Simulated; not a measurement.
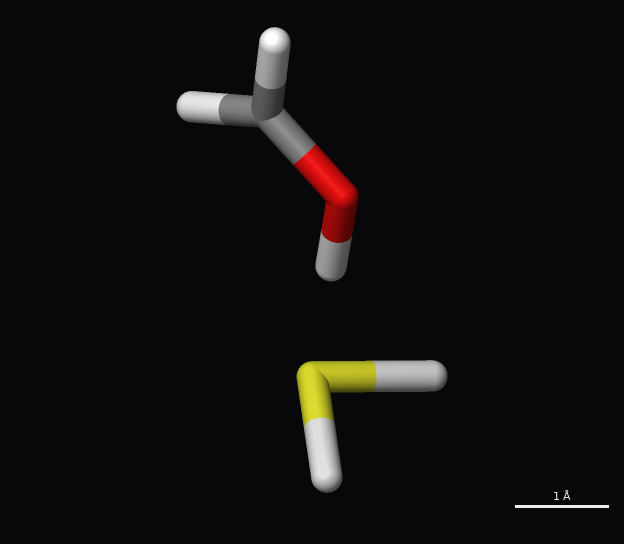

Every bond is drawn as one stick, whatever its order. Colours: carbon grey, oxygen red, sulfur yellow, hydrogen white.

The species has charge +1 and is a spin singlet. The geometry was computed by an optimisation with PBE0-D4/def2-TZVP. No frequency run is at hand to confirm it as a minimum.

Describe the molecule.

Formula CH5OS(+). Judged by distances it falls into 2 fragments: CH3O, H2S. This geometry has Cs symmetry. Coordination: 1 C trigonal planar; 1 O bent; 1 S bent.

Timing: the PBE0-D4/def2-TZVP run behind this (8 atoms in its input) took 31 s (wall time) on 2 threads of Arm Neoverse N1. The host was shared, and the program was a development build.
